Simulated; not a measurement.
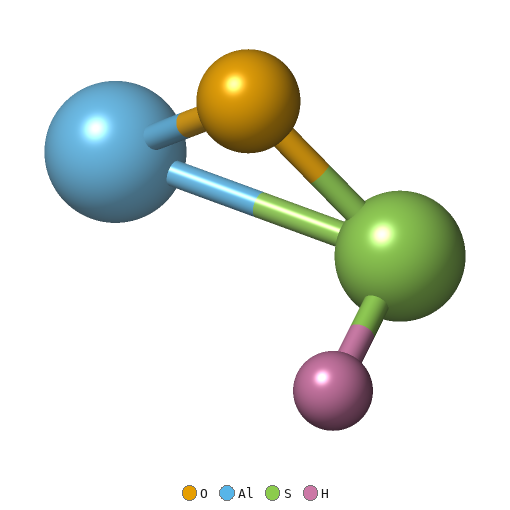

The geometry was computed by an optimisation with PBE0-D4/def2-TZVP. No frequency run is at hand to confirm it as a minimum. Level of theory: RKS PBE0-D4/def2-TZVPP.

Predict the main results.

The species is AlHOS.
- HOMO energy (Kohn–Sham orbital): −6.78 eV
- LUMO energy (Kohn–Sham orbital): −1.28 eV
- HOMO–LUMO gap: 5.50 eV

Run time: the PBE0-D4/def2-TZVPP run behind this (4 atoms in its input) needed 1.4 s of wall time on 2 threads of Arm Neoverse V1. The host was shared, so the time is rough. The program was a development build.
